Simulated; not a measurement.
# BMoW: one candidate of a structure search

The task: take a trial cell of BMoW to zero force and stress.

Computed with an electronic-structure code (DFT PBE, scalar-relativistic, plane waves, PAW, unless a step's input says otherwise).

### Step 1. The starting structure

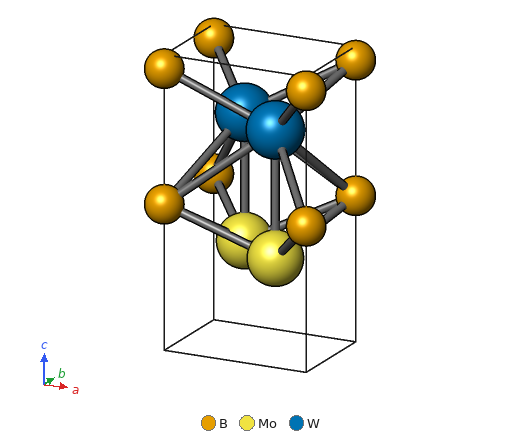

Start, viewed slightly off an axis; boron amber, molybdenum yellow, tungsten blue. Atoms on the faces are drawn again on the opposite ones.

Structure file:

```cif
data_structure
_symmetry_space_group_name_H-M 'P6mm'
_symmetry_Int_Tables_number 183
_cell_length_a 4.2545
_cell_length_b 4.2545
_cell_length_c 6.4100
_cell_angle_alpha 90.000
_cell_angle_beta 90.000
_cell_angle_gamma 120.000
_cell_volume 100.48
loop_
_atom_site_label
_atom_site_type_symbol
_atom_site_symmetry_multiplicity
_atom_site_Wyckoff_symbol
_atom_site_fract_x
_atom_site_fract_y
_atom_site_fract_z
_atom_site_occupancy
B1 B 1 a 0.00000 0.00000 0.49425 1
B2 B 1 a 0.00000 0.00000 0.95284 1
Mo1 Mo 2 b 0.33333 0.66667 0.32721 1
W1 W 2 b 0.33333 0.66667 0.76107 1
```

A structure generator made this guess: random cell by space group and Wyckoff sites (P6mm, No. 183). The dimensions are guesses.

### Step 2. The guess as it stands, on a coarse mesh

input.yaml

```yaml
crystal:
  lattice:
    - [4.25453901, 0.0, 0.0]
    - [-2.12726951, 3.68453887, 0.0]
    - [0.0, 0.0, 6.41000797]
  atoms:
    - { symbol: B, position: [0.0, 0.0, 0.49424982] }
    - { symbol: B, position: [0.0, 0.0, 0.9528408] }
    - { symbol: Mo, position: [0.33333333, 0.66666667, 0.3272071] }
    - { symbol: Mo, position: [0.66666667, 0.33333333, 0.3272071] }
    - { symbol: W, position: [0.33333333, 0.66666667, 0.76107194] }
    - { symbol: W, position: [0.66666667, 0.33333333, 0.76107194] }
basis:
  ecutwfc: 420
kpoints:
  mp_grid: { grid: [6, 6, 4] }
hamiltonian:
  xc: pbe
scf:
  occupations: { method: gaussian, width: 0.1 }
  lower_state_search: "off"
output:
  forces: true
  stress: true
  eigenvalues: true
```

On the command line:

```
$ dft run input.yaml --threads 1 --pin off --max-ram 2560MiB --backend cpu --events-out ev --progress --plain --runs-dir out
```

The log of the run, shortened:

```text
[...]
SCF converged after 7 iterations
Free energy (F): -30983.620546 eV
[...]
E sigma→0 (E₀):  -30983.605043 eV
Entropy (-TS):   -0.031006 eV (-5.168 meV/atom)
Fermi energy:    14.340577 eV
[...]
--- Forces (eV/Å), atoms counted from 1 ---
  atom   1  B     -0.00000000     0.00000000    -0.44025339
  atom   2  B      0.00000000    -0.00000000    -1.41129409
  atom   3  Mo     0.00000000     0.00000000     0.15600965
  atom   4  Mo    -0.00000000    -0.00000000     0.15600965
  atom   5  W      0.00000000     0.00000000     0.76977887
  atom   6  W     -0.00000000    -0.00000000     0.76977887
[...]
--- Stress (GPa, compression-positive) ---
       -4.312360       0.000000       0.000000
        0.000000      -4.312360       0.000000
       -0.000000       0.000000     -23.063156
  P = ⅓ Tr σ = -10.5626 GPa (-105.626 kbar)
--- Band table (eV; the first three rows and the last of 21) ---
[...]
```

Run time: 6 s. Hardware: 1 thread of Intel Xeon Platinum 8259CL at 2.50GHz (Skylake/Cascade Lake), shared host; peak memory 0.42 GiB.

The probe gives pressure -10.6 GPa, largest force 1.41 eV/Å, gap on this mesh none (metal). A cheap, loose relaxation comes first.

### Step 3. Coarse relaxation

Edit input.yaml of step 2 so:

```diff
@@ -25 +25,6 @@
   eigenvalues: true
+relax:
+  adjacent_minimum: "off"
+  f_tol: 0.04
+  max_steps: 70
+  cell: { stress_tol: 0.4 }
```

On the command line:

```
$ dft run input.yaml --threads 1 --pin off --max-ram 2560MiB --backend cpu --events-out ev --progress --plain --runs-dir out
```

The log of the run:

```text
Warning: RAYON_NUM_THREADS=1 ignored (pool sized by the plan → 1); use --threads N
Engine: dft, x86_64-unknown-linux-gnu
Pseudopotentials: kind: paw
Pseudopotential: B, paw, valence charge 3, recommended cutoff 420 eV (normal), B.paw
Pseudopotential: Mo, paw, valence charge 14, recommended cutoff 420 eV (normal), Mo.paw
Pseudopotential: W, paw, valence charge 14, recommended cutoff 420 eV (normal), W.paw
Functional definition: PBE
  parameter kappa = 0.804
  parameter beta = 0.06672455060314922
  exchange = pbe_x(kappa = kappa, mu = beta*pi^2/3)
  correlation = pbe_c(beta = beta)
Crystal: 6 atoms, lattice volume = 100.483 Å³
Basis set: ecut = 420 eV, 1959 PW (Γ), exchange–correlation on 60×60×90 points (8 copies of the dense FFT grid, shifted against one another)
Bands: 38, of which v1, the nominal top of the filled ones, is band 31 counted from 1 (30 counted from 0)
Symmetry: 12 space group operations
Space group: P6mm (ITA 183), of the structure as read, at distance tolerance 4.6e-5 Å
k-points: 21 of 144 (time reversal used)
Non-local potential: B, projectors of the file, l = 0: 2, l = 1: 2, l = 2: 1
Non-local potential: Mo, projectors of the file, l = 0: 3, l = 1: 2, l = 2: 2, l = 3: 1
Non-local potential: W, projectors of the file, l = 0: 3, l = 1: 2, l = 2: 2, l = 3: 1
PAW form: soft (Blöchl's): semilocal exchange-correlation on the pseudo side does not see the compensation charge
PAW one-centre angular grid: B, 110 points (default); XC on 64 Gauss nodes
PAW one-centre angular grid: Mo, 590 points (default); XC on 64 Gauss nodes
PAW one-centre angular grid: W, 590 points (default); XC on 64 Gauss nodes
Initial density: superposition of atomic densities (neutral atoms: chi_scale 0, normalization atom), corrected by the library's trained network
Initial wavefunctions: pseudopotential atomic-orbital guess
Functional: x = pbe(κ = 0.804, μ = 0.2195149727645171), c = pbe(β = 0.06672455060314922)
SCF iter   1: F=—  HF=-30983.643614 eV  |F-HF|=—  |Δ(HF+E_count)|=         —  Δρ=1.09e-2  dr2=1.26e-1  ethr=1.77e-3  ⟨swp⟩=4.5  Hψ=3159  notcnv=0
preconditioner: auto → Kerker (q_TF=auto, 2.517 Å⁻¹)  [metal: Δε(μ)=0.035 eV  Ē_g=4.445 eV  σ=0.100 eV  W_gap=0.19  n_scr=22 (ndim 8)  ℏωp=20.3 eV  f_vac=0.000  D(μ)=5.98/eV (n_scr^D=54)]
SCF iter   2: F=—  HF=-30983.627199 eV  |F-HF|=—  |Δ(HF+E_count)|=   1.64e-2  Δρ=5.95e-3  dr2=3.48e-2  ethr=2.03e-4  ⟨swp⟩=1.0  Hψ=966  notcnv=0  defer=1
SCF iter   3: F=—  HF=-30983.620637 eV  |F-HF|=—  |Δ(HF+E_count)|=   6.56e-3  Δρ=8.17e-4  dr2=9.10e-4  ethr=5.62e-5  ⟨swp⟩=2.1  Hψ=1030  notcnv=0  defer=1
SCF iter   4: F=—  HF=-30983.620531 eV  |F-HF|=—  |Δ(HF+E_count)|=   1.06e-4  Δρ=1.69e-4  dr2=4.47e-5  ethr=1.47e-6  ⟨swp⟩=2.0  Hψ=1062  notcnv=0  defer=1
SCF iter   5: F=—  HF=-30983.620545 eV  |F-HF|=—  |Δ(HF+E_count)|=   1.44e-5  Δρ=3.14e-5  dr2=1.69e-6  ethr=7.22e-8  ⟨swp⟩=2.0  Hψ=1068  notcnv=0  defer=1
SCF iter   6: F=—  HF=-30983.620546 eV  |F-HF|=—  |Δ(HF+E_count)|=   6.87e-8  Δρ=8.04e-6  dr2=1.17e-7  ethr=2.72e-9  ⟨swp⟩=2.0  Hψ=1018  notcnv=0  defer=1
SCF iter   7: F=-30983.620546 eV  HF=-30983.620546 eV  |F-HF|=3.66e-9  |Δ(HF+E_count)|=   6.34e-9  Δρ=2.30e-6  dr2=8.74e-9  ethr=1.61e-10  ⟨swp⟩=8.0  Hψ=2928  notcnv=0
SCF 1 converged in 7 iterations: F = -30983.620546 eV  dr2 = 8.74e-9
relax step   1: F+E_penalty+E_count = -30983.62054552 eV  Δ(F+E_penalty+E_count) = +0.000e0 eV  max|allowed force component| = 1.411e0 eV/Å  Δτ_max = 0.0000 Å  P = -10.563 GPa  Ω = 100.483 Å³  (7 SCF iters, dr2 threshold 1.00e-7 eV, accepted)
Crystal: 6 atoms, lattice volume = 94.606 Å³
Basis set: ecut = 420 eV, 1875 PW (Γ), exchange–correlation on 60×60×90 points (8 copies of the dense FFT grid, shifted against one another)
Initial density: handed on by an earlier stage of this run
Initial wavefunctions: those handed on with the density
iter 1 solved again at ethr=3.47e-4 eV; its pass at ethr=3.10e-3 eV (dr2=2.15e-1 eV) is discarded
SCF iter   1: F=—  HF=-30984.529723 eV  |F-HF|=—  |Δ(HF+E_count)|=         —  Δρ=1.03e-2  dr2=2.16e-1  ethr=3.47e-4  ⟨swp⟩=1.0  Hψ=4611  notcnv=0
preconditioner: auto → Kerker (q_TF=auto, 2.543 Å⁻¹)  [metal: Δε(μ)=0.021 eV  Ē_g=4.708 eV  σ=0.100 eV  W_gap=0.12  n_scr=22 (ndim 8)  ℏωp=20.9 eV  f_vac=0.000  D(μ)=6.48/eV (n_scr^D=60)]
SCF iter   2: F=—  HF=-30984.515988 eV  |F-HF|=—  |Δ(HF+E_count)|=   1.37e-2  Δρ=5.62e-3  dr2=6.25e-2  ethr=3.47e-4  ⟨swp⟩=1.0  Hψ=798  notcnv=0
SCF iter   3: F=—  HF=-30984.509767 eV  |F-HF|=—  |Δ(HF+E_count)|=   6.22e-3  Δρ=7.32e-4  dr2=8.09e-4  ethr=1.01e-4  ⟨swp⟩=1.5  Hψ=819  notcnv=0
SCF iter   4: F=—  HF=-30984.509635 eV  |F-HF|=—  |Δ(HF+E_count)|=   1.31e-4  Δρ=2.04e-4  dr2=6.03e-5  ethr=1.31e-6  ⟨swp⟩=2.0  Hψ=1095  notcnv=0
SCF iter   5: F=—  HF=-30984.509644 eV  |F-HF|=—  |Δ(HF+E_count)|=   8.80e-6  Δρ=4.60e-5  dr2=2.84e-6  ethr=9.72e-8  ⟨swp⟩=2.0  Hψ=1069  notcnv=0
SCF iter   6: F=-30984.509644 eV  HF=-30984.509644 eV  |F-HF|=3.19e-8  |Δ(HF+E_count)|=   1.93e-8  Δρ=1.18e-5  dr2=1.43e-7  ethr=9.68e-10  ⟨swp⟩=7.0  Hψ=3192  notcnv=0
the search or the solves at the SCF's close seem to have found levels that the self-consistency loop had missed (the run counts 1). By its estimate they hold under 1e-12 electrons; where the run keeps them, the occupations were computed again with them
SCF 2 converged in 6 iterations: F = -30984.509644 eV  dr2 = 1.43e-7
relax step   2: F+E_penalty+E_count = -30984.50964397 eV  Δ(F+E_penalty+E_count) = -8.891e-1 eV  max|allowed force component| = 1.252e0 eV/Å  Δτ_max = 0.0982 Å  P = -4.433 GPa  Ω = 94.606 Å³  energy of the carried Pulay correction = +2.643e-3 eV  (6 SCF iters, dr2 threshold 6.00e-7 eV, accepted)
Crystal: 6 atoms, lattice volume = 90.784 Å³
Basis set: ecut = 420 eV, 1753 PW (Γ), exchange–correlation on 60×60×90 points (8 copies of the dense FFT grid, shifted against one another)
iter 1 solved again at ethr=3.67e-4 eV; its pass at ethr=3.10e-3 eV (dr2=2.28e-1 eV) is discarded
SCF iter   1: F=—  HF=-30985.376614 eV  |F-HF|=—  |Δ(HF+E_count)|=         —  Δρ=1.45e-2  dr2=2.28e-1  ethr=3.67e-4  ⟨swp⟩=1.0  Hψ=4669  notcnv=0
preconditioner: auto → Kerker (q_TF=auto, 2.560 Å⁻¹)  [metal: Δε(μ)=0.064 eV  Ē_g=4.821 eV  σ=0.100 eV  W_gap=0.35  n_scr=22 (ndim 8)  ℏωp=21.3 eV  f_vac=0.000  D(μ)=5.42/eV (n_scr^D=54)]
SCF iter   2: F=—  HF=-30985.358517 eV  |F-HF|=—  |Δ(HF+E_count)|=   1.81e-2  Δρ=7.86e-3  dr2=7.37e-2  ethr=3.67e-4  ⟨swp⟩=1.0  Hψ=798  notcnv=0
SCF iter   3: F=—  HF=-30985.350312 eV  |F-HF|=—  |Δ(HF+E_count)|=   8.21e-3  Δρ=8.22e-4  dr2=1.26e-3  ethr=1.19e-4  ⟨swp⟩=2.3  Hψ=1096  notcnv=0
SCF iter   4: F=—  HF=-30985.350139 eV  |F-HF|=—  |Δ(HF+E_count)|=   1.73e-4  Δρ=2.18e-4  dr2=4.72e-5  ethr=2.03e-6  ⟨swp⟩=2.0  Hψ=1108  notcnv=0
SCF iter   5: F=—  HF=-30985.350155 eV  |F-HF|=—  |Δ(HF+E_count)|=   1.62e-5  Δρ=4.16e-5  dr2=1.81e-6  ethr=7.62e-8  ⟨swp⟩=2.1  Hψ=1034  notcnv=0
SCF iter   6: F=-30985.350155 eV  HF=-30985.350155 eV  |F-HF|=3.90e-8  |Δ(HF+E_count)|=   1.34e-8  Δρ=1.05e-5  dr2=1.38e-7  ethr=9.68e-10  ⟨swp⟩=7.4  Hψ=3307  notcnv=0
the search or the solves at the SCF's close seem to have found levels that the self-consistency loop had missed (the run counts 1). By its estimate they hold under 1e-12 electrons; where the run keeps them, the occupations were computed again with them
SCF 3 converged in 6 iterations: F = -30985.350155 eV  dr2 = 1.38e-7
relax step   3: F+E_penalty+E_count = -30985.35015503 eV  Δ(F+E_penalty+E_count) = -8.405e-1 eV  max|allowed force component| = 1.146e0 eV/Å  Δτ_max = 0.1059 Å  P = -2.195 GPa  Ω = 90.784 Å³  energy of the carried Pulay correction = +4.450e-3 eV  (6 SCF iters, dr2 threshold 6.00e-7 eV, accepted)
[... 11 lines left out ...]
relax step   4: F+E_penalty+E_count = -30986.00279792 eV  Δ(F+E_penalty+E_count) = -6.526e-1 eV  max|allowed force component| = 1.106e0 eV/Å  Δτ_max = 0.1459 Å  P = +0.494 GPa  Ω = 87.590 Å³  energy of the carried Pulay correction = +6.016e-3 eV  (6 SCF iters, dr2 threshold 6.00e-7 eV, accepted)
[... 12 lines left out ...]
relax step   5: F+E_penalty+E_count = -30986.33313373 eV  Δ(F+E_penalty+E_count) = -3.303e-1 eV  max|allowed force component| = 9.357e-1 eV/Å  Δτ_max = 0.1952 Å  P = +1.351 GPa  Ω = 86.728 Å³  energy of the carried Pulay correction = +6.448e-3 eV  (6 SCF iters, dr2 threshold 6.00e-7 eV, accepted)
[... 13 lines left out ...]
relax step   6: F+E_penalty+E_count = -30986.40683398 eV  Δ(F+E_penalty+E_count) = -7.370e-2 eV  max|allowed force component| = 7.243e-1 eV/Å  Δτ_max = 0.0800 Å  P = +0.671 GPa  Ω = 87.384 Å³  energy of the carried Pulay correction = +6.118e-3 eV  (6 SCF iters, dr2 threshold 6.00e-7 eV, accepted)
[... 11 lines left out ...]
relax step   7: F+E_penalty+E_count = -30986.45250701 eV  Δ(F+E_penalty+E_count) = -4.567e-2 eV  max|allowed force component| = 3.882e-1 eV/Å  Δτ_max = 0.0529 Å  P = +0.707 GPa  Ω = 87.655 Å³  energy of the carried Pulay correction = +5.983e-3 eV  (6 SCF iters, dr2 threshold 6.00e-7 eV, accepted)
[... 11 lines left out ...]
relax step   8: F+E_penalty+E_count = -30986.46723684 eV  Δ(F+E_penalty+E_count) = -1.473e-2 eV  max|allowed force component| = 4.957e-2 eV/Å  Δτ_max = 0.0644 Å  P = -0.308 GPa  Ω = 88.481 Å³  energy of the carried Pulay correction = +5.573e-3 eV  (6 SCF iters, dr2 threshold 6.00e-7 eV, accepted)
[... 11 lines left out ...]
relax step   9: F+E_penalty+E_count = -30986.46769535 eV  Δ(F+E_penalty+E_count) = -4.585e-4 eV  max|allowed force component| = 3.064e-2 eV/Å  Δτ_max = 0.0205 Å  P = +0.215 GPa  Ω = 88.310 Å³  energy of the carried Pulay correction = +5.658e-3 eV  (6 SCF iters, dr2 threshold 1.54e-7 eV, accepted)
Basis set: ecut = 420 eV, 1751 PW (Γ), exchange–correlation on 60×60×72 points (8 copies of the dense FFT grid, shifted against one another)
Initial wavefunctions: pseudopotential atomic-orbital guess (no wavefunctions were taken with the density)
iter 1 solved again at ethr=6.00e-8 eV; its pass at ethr=3.10e-3 eV (dr2=3.72e-5 eV) is discarded
SCF iter   1: F=—  HF=-30986.465803 eV  |F-HF|=—  |Δ(HF+E_count)|=         —  Δρ=3.03e-4  dr2=7.77e-6  ethr=6.00e-8  ⟨swp⟩=3.4  Hψ=5243  notcnv=0
preconditioner: auto → Kerker (q_TF=auto, 2.572 Å⁻¹)  [metal: Δε(μ)=0.039 eV  Ē_g=4.786 eV  σ=0.100 eV  W_gap=0.21  n_scr=22 (ndim 8)  ℏωp=21.6 eV  f_vac=0.000  D(μ)=4.68/eV (n_scr^D=40)]
SCF iter   2: F=—  HF=-30986.465835 eV  |F-HF|=—  |Δ(HF+E_count)|=   3.15e-5  Δρ=1.58e-4  dr2=2.05e-6  ethr=1.25e-8  ⟨swp⟩=1.0  Hψ=798  notcnv=0
SCF iter   3: F=—  HF=-30986.465855 eV  |F-HF|=—  |Δ(HF+E_count)|=   2.01e-5  Δρ=7.58e-6  dr2=1.12e-8  ethr=3.30e-9  ⟨swp⟩=3.0  Hψ=1466  notcnv=0
iter 4 did not close the SCF: its close was put off for the readings that it lacked (scf_convergence_deferred on its scf_iter line)
SCF iter   4: F=-30986.465855 eV  HF=-30986.465855 eV  |F-HF|=5.46e-11  |Δ(HF+E_count)|=   1.42e-8  Δρ=9.87e-7  dr2=4.80e-10  ethr=1.81e-11  ⟨swp⟩=2.1  Hψ=1208  notcnv=0
iter 5 did not close the SCF: its close was put off for the readings that it lacked (scf_convergence_deferred on its scf_iter line)
SCF iter   5: F=-30986.465855 eV  HF=-30986.465855 eV  |F-HF|=7.28e-12  |Δ(HF+E_count)|=  1.24e-10  Δρ=1.85e-7  dr2=2.73e-11  ethr=1.00e-12  ⟨swp⟩=2.0  Hψ=1224  notcnv=0
SCF iter   6: F=-30986.465855 eV  HF=-30986.465855 eV  |F-HF|=0.00e0  |Δ(HF+E_count)|=  1.82e-11  Δρ=4.04e-8  dr2=2.22e-12  ethr=1.00e-12  ⟨swp⟩=1.4  Hψ=1731  notcnv=0
SCF 10 converged in 6 iterations: F = -30986.465855 eV  dr2 = 2.22e-12
relax step  10: F+E_penalty+E_count = -30986.46585484 eV  Δ(F+E_penalty+E_count) = +1.841e-3 eV  max|allowed force component| = 3.062e-2 eV/Å  Δτ_max = 0.0000 Å  P = +0.198 GPa  Ω = 88.310 Å³  stress off target by 2.69e-1 GPa  SCF on the basis re-selected at this cell (its energy is not comparable with the rows above)  (6 SCF iters)
basis re-selected at this cell: Δ(F+E_penalty+E_count) = +1.841e-3 eV, ΔP = -0.018 GPa vs the last step (what re-selecting the basis moved, of the pressure what is left beyond the Pulay correction that the steps carried, after the strain that the cell walked since its last selection, with what the two solves' SCF thresholds leave and, on support functions, any second-order correction that the steps lacked; it is no measure of the basis error at this ecutwfc). The dense FFT grid was sized anew with the basis: this SCF ran on 30×30×36 points, the steps before it on 30×30×45, so part of this shift can come from that change (see relax.cell in the input reference). This SCF's stress stands 2.69e-1 GPa from its target on what of the cell is left free (relax.cell.stress_tol is 4.00e-1 GPa) and its largest allowed force component is 3.06e-2 eV/Å (relax.f_tol is 4.00e-2 eV/Å): within both
SCF converged after 6 iterations
Free energy (F): -30986.465855 eV
Harris-Foulkes:  -30986.465855 eV  (|F-HF|=0.00e0)
Internal energy: -30986.442443 eV  (E = F + TS)
E sigma→0 (E₀):  -30986.454149 eV
Entropy (-TS):   -0.023411 eV (-3.902 meV/atom)
Fermi energy:    16.923099 eV
--- Per-component energies (eV) ---
  E_band       = -477.809202
  E_kinetic    = 1871.625259
  E_local      = -3936.338539  (includes V_loc(G=0)·N_el)
  E_nonlocal   = 319.474688
  E_hartree    = 1409.065594
  E_xc         = -959.270203
  E_vxc        = -1004.296224  (∫ρ·V_xc dr)
  E_paw        = -23687.148739  (= ΣΔE_a)
  E_vpaw       = -546.405578  (= ΣTr[D̂ρ^β])
  E_aug_tail   = -0.000040  (compensation charges beyond the density's cutoff)
  E_ewald      = -6003.850464
  E_smearing   = -0.023411  (= −TS)
  E_closure    = 0.000000  (closes the sum)
  Σ components = -30986.465855   (vs F -30986.465855, Δ=0.00e0)
--- Forces (eV/Å), atoms counted from 1 ---
  atom   1  B     -0.00000000     0.00000000     0.02370275
  atom   2  B      0.00000000     0.00000000     0.00606243
  atom   3  Mo    -0.00000000     0.00000000    -0.03062089
  atom   4  Mo     0.00000000    -0.00000000    -0.03062089
  atom   5  W     -0.00000000     0.00000000     0.01573781
  atom   6  W      0.00000000    -0.00000000     0.01573781
  max |Σ_I F_I| component: 9.69e-7 eV/Å
--- Stress (GPa, compression-positive) ---
        0.269015       0.000000       0.000000
        0.000000       0.269015       0.000000
        0.000000       0.000000       0.055696
  P = ⅓ Tr σ = 0.1979 GPa (1.979 kbar)
--- Band table (eV; the first three rows and the last of 21) ---
  k-point 0: bands = ["-57.1649", "-56.9238", "-44.1701", "-43.7718", "-21.9568", "-21.9568", "-21.7064", "-21.3660", "-20.7652", "-20.7652", "-18.6750", "-18.6750", "-18.2820", "-17.9607", "-17.4783", "-17.4783", "6.1045", "10.8876", "12.0909", "12.2136", "12.2136", "12.7704", "12.8485", "12.8485", "14.2660", "14.9363", "14.9363", "15.7670", "15.7670", "16.2706", "16.2706", "16.8323", "16.8323", "17.5945", "17.8311", "17.8311", "19.4112", "20.3465"]
  k-point 1: bands = ["-57.1649", "-56.9238", "-44.1705", "-43.7722", "-21.9563", "-21.9563", "-21.6648", "-21.3317", "-20.7648", "-20.7648", "-18.6761", "-18.6761", "-18.3434", "-18.0107", "-17.4789", "-17.4789", "6.2483", "10.1948", "12.2766", "12.2766", "12.8080", "13.2559", "13.2559", "13.5141", "14.6336", "14.6336", "15.1134", "15.5091", "15.5091", "16.7768", "16.7768", "16.8709", "16.8709", "17.0948", "17.0948", "17.2148", "19.1782", "19.6046"]
  k-point 2: bands = ["-57.1648", "-56.9238", "-44.1709", "-43.7725", "-21.9556", "-21.9556", "-21.6217", "-21.2963", "-20.7645", "-20.7645", "-18.6773", "-18.6773", "-18.4063", "-18.0615", "-17.4796", "-17.4796", "6.4078", "9.7134", "12.3471", "12.3471", "13.7625", "14.2460", "14.2460", "14.2950", "14.3998", "14.3998", "14.4883", "14.4883", "16.0920", "16.7014", "16.7014", "16.7177", "16.7177", "17.3983", "17.5573", "17.8946", "17.8946", "18.4294"]
  k-point 20: bands = ["-57.0453", "-57.0453", "-43.9746", "-43.9746", "-22.1148", "-21.4603", "-21.4603", "-21.3702", "-21.3702", "-20.5847", "-18.8363", "-18.2350", "-18.2350", "-18.0823", "-18.0823", "-17.2993", "7.3832", "10.5139", "11.8510", "11.8510", "13.0692", "13.4975", "13.6425", "13.6425", "14.9193", "14.9193", "15.1902", "15.1902", "15.5420", "15.7365", "15.7365", "16.7431", "16.9098", "16.9098", "17.5282", "17.5282", "17.9778", "18.5814"]
--- Relaxed structure (9 steps of the walk, 9 accepted, 1 SCFs on fresh bases) ---
  F+E_penalty+E_count = -30986.46585484 eV   max|allowed force component| = 3.062e-2 eV/Å   (the final SCF, on the basis selected at the relaxed cell)
  cell:  # Å, volume = 88.3097 Å³
    - [4.365544222254669, 2.9620694365294925e-9, -1.850621291346102e-33]
    - [-2.1827721136925624, 3.780672196335889, 1.1288262088212111e-33]
    - [-3.0094835707325503e-33, 0.0, 5.3505786705898695]
  atoms:
    - { symbol: B, position: [-3.0901174635928854e-35, -1.2341665418430252e-34, 0.5077535278154817] }
    - { symbol: B, position: [-4.18281371731295e-34, -1.0599312622783253e-34, 0.8344056041278931] }
    - { symbol: Mo, position: [0.33333333333333326, 0.6666666666666664, 0.3200962330928771] }
    - { symbol: Mo, position: [0.6666666666666665, 0.3333333333333332, 0.3200962330928771] }
    - { symbol: W, position: [0.33333333333333326, 0.6666666666666664, 0.8206485509354357] }
    - { symbol: W, position: [0.6666666666666665, 0.3333333333333332, 0.8206485509354357] }
```

Run time: 71 s. Hardware: 1 thread of Intel Xeon Platinum 8259CL at 2.50GHz (Skylake/Cascade Lake), shared host; peak memory 0.41 GiB.

Step by step:

```
step  E - E(step 1) (eV/cell)  largest force component (eV/Å)  pressure (GPa)  volume (Å³)
   1                   0.0000                          1.4113          -10.56       100.48
   2                  -0.8891                          1.2515           -4.43        94.61
   3                  -1.7296                          1.1464           -2.20        90.78
   4                  -2.3823                          1.1055            0.49        87.59
   5                  -2.7126                          0.9357            1.35        86.73
   6                  -2.7863                          0.7243            0.67        87.38
   7                  -2.8320                          0.3882            0.71        87.65
   8                  -2.8467                          0.0496           -0.31        88.48
   9                  -2.8471                          0.0306            0.22        88.31
  10                  -2.8453                          0.0306            0.20        88.31
```

Step 1 is the start. Step 10 repeats the geometry before it on a plane-wave basis chosen anew for that cell, so its energy need not be comparable with the rows above.

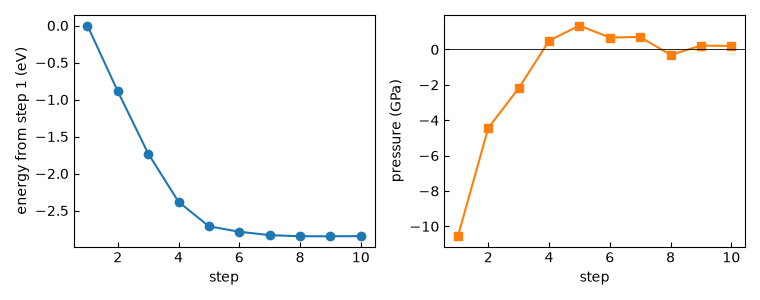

Energy and pressure along the relaxation.

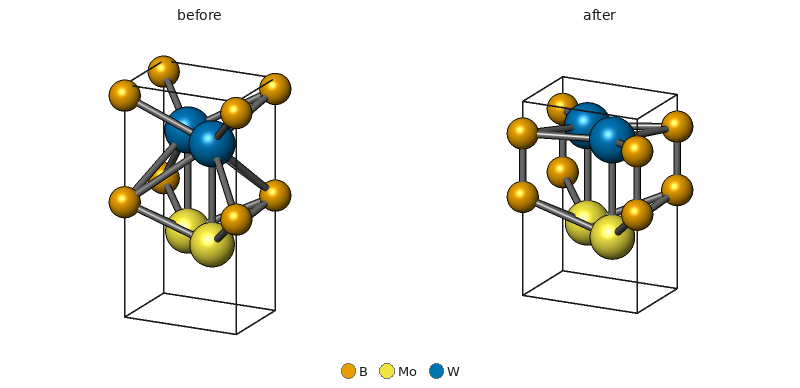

Before and after, at one scale.

|  | before | after | change |
| --- | --- | --- | --- |
| a (Å) | 4.255 | 4.366 | +2.6 % |
| b (Å) | 4.255 | 4.366 | +2.6 % |
| c (Å) | 6.410 | 5.351 | -16.5 % |
| volume (Å³/atom) | 16.75 | 14.72 | -12.1 % |
| shortest distance (Å) | 2.456 | 1.748 | -28.8 % |
| space group (0.01 Å) | P6mm | P6mm | same |

Forces and stress were held to the start's 12 operations: a distortion of lower symmetry was not tested.

[end of part 1 of 4]
